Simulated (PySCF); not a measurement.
**C4H9Cl3Si: density, localisation and related maps**

Input file:

```
{"job": {"kind": "nmr", "xc": "PBE0", "basis": "pcSseg-1"}, "charge": 0, "multiplicity": 1}
C     -1.105390     1.597682    -0.136710
C     -0.220436     0.365699    -0.242270
Si    -1.275823    -1.232290    -0.469047
Cl     0.720088     0.519148    -1.782586
C      0.779755     0.384087     0.908841
C      1.787841    -0.747862     0.883504
Cl     1.042345    -2.269667     1.409598
Cl     3.150193    -0.384823     1.970168
H     -1.717705     1.530373     0.760593
H     -1.764701     1.672104    -0.997669
H     -0.508136     2.507630    -0.082720
H     -2.334446    -0.837506    -1.399667
H     -0.470805    -2.279879    -1.078337
H     -1.860243    -1.579340     0.823042
H      1.340375     1.324212     0.879099
H      0.227853     0.351547     1.851143
H      2.202235    -0.909085    -0.113613
```

Command:

```sh
OMP_NUM_THREADS=1 python probes_run.py task.json out
```

Geometry: GFN2-xTB.

These are results of PBE0/pcSseg-1, SCF density, gas phase, non-relativistic (PySCF 2.14.0), not measurements.

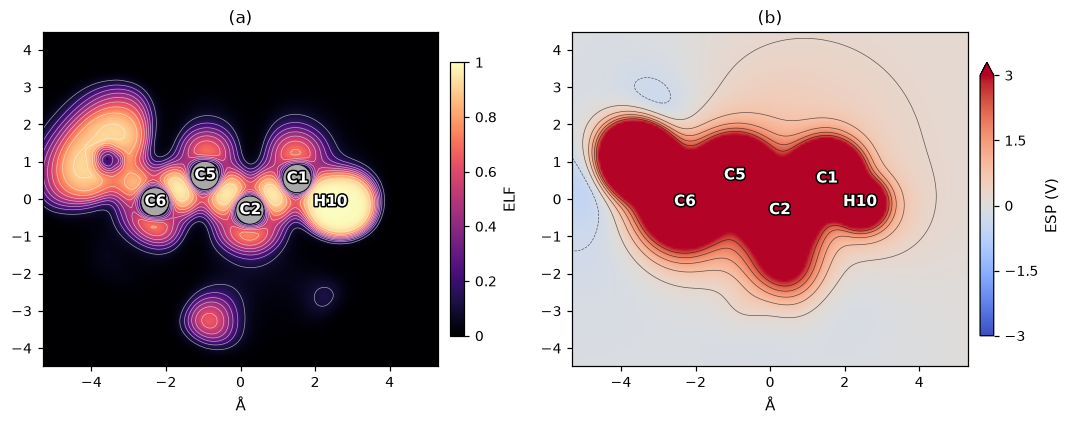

Figure 1. (a) electron localisation function; (b) molecular electrostatic potential on the plane of atoms C1, C2 and C5. Grey discs cover the atomic cores in the ELF map.

Question: Interpret the plot.

Answer:
- The section cuts through C and H sites.
- C–C (1.52 Å): the ELF peaks at about 0.95 between the atoms; localised, covalent bonding.
- C–H (1.09 Å): the ELF climbs to about 1 towards the hydrogen, as it does in any bond to H: a covalent bond by its length.
- The ELF also peaks beside Cl8, away from the bonds: lone-pair regions.
- In this plane, outside the dense part of the molecule, the potential is most negative (−0.6 V) near Cl8, which lies off the plane.

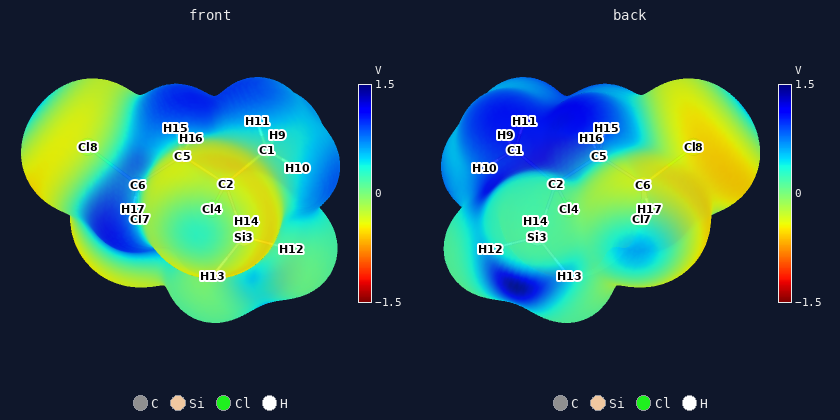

Figure 2. The molecular electrostatic potential painted on the density surface at 0.002 e/bohr³, seen from the front and from behind; red is negative and blue positive.

Question: Where is the surface potential most negative and most positive?

Answer: The most negative region (about −0.6 V) lies over Cl7 and Cl8, the most positive (about +1.3 V) over Si3. Cl4 shows a σ-hole: about +0.3 V at the tip opposite its bond, against about −0.1 V on its flanks. Cl7 shows a σ-hole: about +0.6 V at the tip opposite its bond, against about −0.3 V on its flanks. Cl8 shows a σ-hole: about +0.5 V at the tip opposite its bond, against about −0.4 V on its flanks.

Timing: the PBE0/pcSseg-1 NMR shielding run behind this (17 atoms in its input) took 93 s of wall time on one thread of Arm Neoverse N1, with a peak memory of 1 GiB. The host was shared with other jobs, which can slow a run.
